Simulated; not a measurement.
The U⁹⁺ ion; electrons: [Xe] 4f14 5d10 6s2 6p3 (high spin). Theory: scalar-relativistic Kohn-Sham, PBE, spin-polarised, spherical densities, finite nucleus (computed with the in-house radial solver).

Wanted: the radial spin density.

The curve integrates to 3 unpaired electrons, held by 6p (+3). Its largest value, 3.05 electrons/bohr, lies near r = 1.5 bohr. Regions of the opposite sign hold 0.0051 electrons in all, from the polarisation of filled shells.

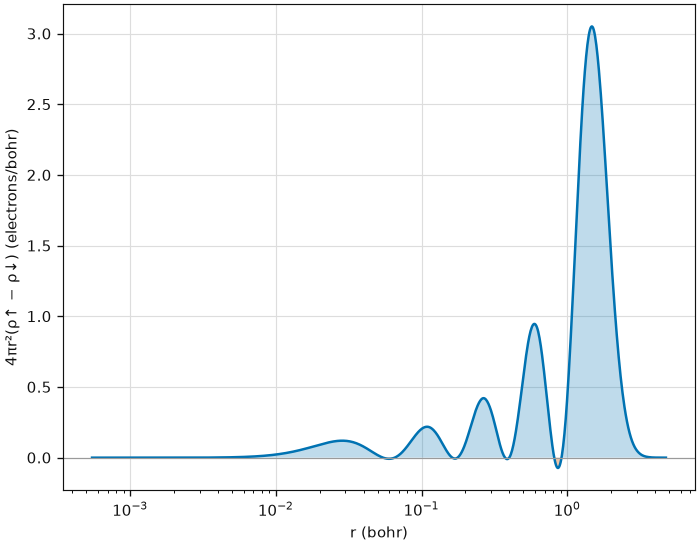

Timing: the run behind this needed 0.32 s of wall time on one thread (processor not recorded).
